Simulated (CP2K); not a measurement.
# C2H2ClS− (SMILES C=C([S-])Cl): AM1

What is the vertical ionisation energy of C2H2ClS− at AM1? 

Program for the calculation: CP2K 2026.2.

4 further runs of the same task are left out: 1 that didn't finish, 3 set aside as unsound or not needed.

## (1) The molecule

C2H2ClS− has 6 atoms, charge -1, and is taken as a singlet. SMILES: `C=C([S-])Cl`. The coordinates come from a GFN2-xTB relaxation.

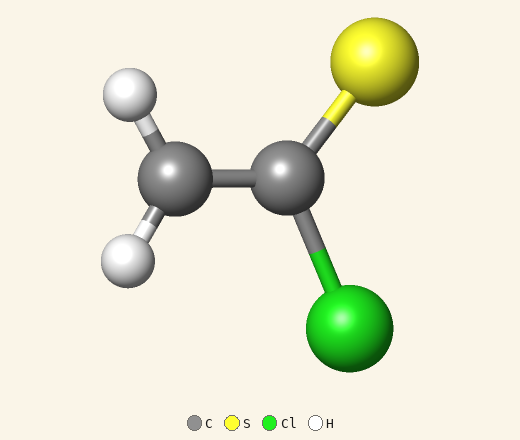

Viewed from a chosen angle; carbon grey, sulfur yellow, chlorine green, hydrogen white.

## (2) The energy at AM1

Contents of molecule.xyz:

```xyz
6

C      0.515470     0.339700     0.483010
C     -0.399320    -0.143860    -0.361180
S     -1.551120     0.653900    -1.267540
Cl    -0.344150    -1.962160    -0.515460
H      1.209740    -0.290050     1.013760
H      0.569380     1.402470     0.647410
```

Contents of qs.inp:

```
&global
  project_name qs
  run_type ENERGY
  print_level MEDIUM
&end global
&force_eval
  method Quickstep
  &dft
    charge -1
    &qs
      method AM1
      eps_default 1.0E-10
      &se
        &coulomb
          cutoff [angstrom] 50
          rc_range [angstrom] 0
        &end coulomb
        &exchange
          cutoff [angstrom] 50
          rc_range [angstrom] 0
        &end exchange
      &end se
    &end qs
    &poisson
      periodic NONE
      poisson_solver ANALYTIC
    &end poisson
    &scf
      scf_guess ATOMIC
      eps_scf 1.0E-07
      max_scf 100
      added_mos 2
      &diagonalization
        algorithm STANDARD
      &end diagonalization
      &mixing
        method DIRECT_P_MIXING
        alpha 0.4
      &end mixing
    &end scf
    &print
      &moments
        periodic F
        reference COM
        max_moment 1
      &end moments
      &mo ON
        energies T
        occupation_numbers T
        ndigits 6
        &each
          qs_scf 0
        &end each
        add_last NUMERIC
      &end mo
      &hirshfeld OFF
      &end hirshfeld
    &end print
  &end dft
  &subsys
    &cell
      abc 10.8 11.4 10.3
      periodic NONE
    &end cell
    &topology
      coord_file_name molecule.xyz
      coord_file_format XYZ
      &center_coordinates
      &end center_coordinates
    &end topology
  &end subsys
&end force_eval
```

Started as:

```sh
$ OMP_NUM_THREADS=1 cp2k.psmp -i qs.inp > qs.out 2>&1
```

Output:

```text
CP2K| version string:                                       CP2K version 2026.2
[...]
 GLOBAL| Method name                                                        CP2K
[...]
 GLOBAL| Run type                                                         ENERGY
[...]
                             - Atoms:                                          6
[...]
                             - Spherical basis functions:                     18
[...]
 Number of electrons:                                                         24
[...]
     1 P_Mix/Diag. 0.40E+00    0.0     0.75739738       -27.3562139870 -2.74E+01
[...]
    22 DIIS/Diag.  0.18E-07    0.0     0.00000008       -31.3341352233 -3.55E-15
  *** SCF run converged in    22 steps ***
  Core-core repulsion energy [eV]:                           1200.30049237345179
  Core Hamiltonian energy [eV]:                             -1408.77153034249022
  Two-electron integral energy [eV]:                        -1288.34828680935902
  Electronic energy [eV]:                                   -2052.94567374716962
  Total energy [eV]:                                         -852.64518137371795
  Atomic reference energy [eV]:                               851.83126270848300
  Heat of formation [kcal/mol]:                               -18.76941179802384
[...]
 SE_DIPOLE| Moment [Debye]         -2.45157754       2.58761003      -1.83091652
 SE_DIPOLE| Derivative [a.u.]       0.00000000       0.00000000       0.00000000
 ENERGY| Total FORCE_EVAL ( QS ) energy [hartree]            -31.334135223272817
[...]
```

It took 0.26 s on 1 thread of Arm Neoverse V1, shared host.

## (3) Doublet neutral C2H2ClS, same level

molecule.xyz is that of step 2.

Contents of gas.inp:

```
&global
    project_name gas
    run_type ENERGY
    print_level MEDIUM
&end global

&force_eval
    method QS
    &dft
        charge 0
        multiplicity 2
        unrestricted_kohn_sham T
        &qs
            method AM1
            eps_default 1.0E-10
            &se
                &coulomb
                    cutoff [angstrom] 50
                    rc_range [angstrom] 0
                &end coulomb
                &exchange
                    cutoff [angstrom] 50
                    rc_range [angstrom] 0
                &end exchange
            &end se
        &end qs
        &poisson
            periodic NONE
            poisson_solver ANALYTIC
        &end poisson
        &scf
            scf_guess ATOMIC
            eps_scf 1.0E-07
            max_scf 100
            &diagonalization
                algorithm STANDARD
            &end diagonalization
            &mixing
                method DIRECT_P_MIXING
                alpha 0.4
            &end mixing
        &end scf
        &print
            &moments
                periodic F
                reference COM
                max_moment 1
            &end moments
            &mo ON
                energies T
                occupation_numbers T
                ndigits 6
                &each
                    qs_scf 0
                &end each
                add_last NUMERIC
            &end mo
            &hirshfeld OFF
            &end hirshfeld
        &end print
    &end dft
    &subsys
        &cell
            abc [angstrom] 10.8 11.4 10.3
            periodic NONE
        &end cell
        &topology
            coord_file_name molecule.xyz
            coord_file_format XYZ
            &center_coordinates
            &end center_coordinates
        &end topology
    &end subsys
&end force_eval
```

Started as:

```sh
$ OMP_NUM_THREADS=1 cp2k.psmp gas.inp > gas.out
```

Output:

```text
CP2K| version string:                                       CP2K version 2026.2
[...]
 GLOBAL| Method name                                                        CP2K
[...]
 GLOBAL| Run type                                                         ENERGY
[...]
                             - Atoms:                                          6
[...]
                             - Spherical basis functions:                     18
[...]
 Number of electrons:                                                         12
[...]
     1 P_Mix/Diag. 0.40E+00    0.0     0.37006936       -27.0775627004 -2.71E+01
[...]
    30 DIIS/Diag.  0.56E-07    0.0     0.00000007       -31.2368804701 -7.46E-14
  *** SCF run converged in    30 steps ***
  Core-core repulsion energy [eV]:                           1200.30049237345179
  Core Hamiltonian energy [eV]:                             -1359.65779342057021
  Two-electron integral energy [eV]:                        -1381.28288781163769
  Electronic energy [eV]:                                   -2050.29923732638872
  Total energy [eV]:                                         -849.99874495293727
  Atomic reference energy [eV]:                               851.83126270848300
  Heat of formation [kcal/mol]:                                42.25886670272835
[...]
 SE_DIPOLE| Moment [Debye]         -1.44642162      -1.30869653      -1.39556522
 SE_DIPOLE| Derivative [a.u.]       0.00000000       0.00000000       0.00000000
 ENERGY| Total FORCE_EVAL ( QS ) energy [hartree]            -31.236880470088220
[...]
```

Wall time 0.3 s (1 thread of Arm Neoverse V1, shared host).

## (4) Results

Level: AM1.

| quantity | value |
| --- | --- |
| singlet C2H2ClS−: total energy | -31.33414 Eh |
| singlet C2H2ClS−: HOMO energy | -3.15 eV |
| singlet C2H2ClS−: LUMO energy | 5.84 eV |
| singlet C2H2ClS−: HOMO–LUMO gap | 8.98 eV |
| singlet C2H2ClS−: heat of formation | -18.8 kcal/mol |
| doublet neutral C2H2ClS: total energy | -31.23688 Eh |
| doublet neutral C2H2ClS: dipole moment | 2.40 D |
| doublet neutral C2H2ClS: HOMO energy (highest over α and β) | -8.76 eV |
| doublet neutral C2H2ClS: heat of formation | 42.3 kcal/mol |
| vertical detachment energy (to the doublet neutral) | 2.646 eV |

What this shows: Removing an electron at fixed nuclei costs 2.65 eV (255 kJ/mol).
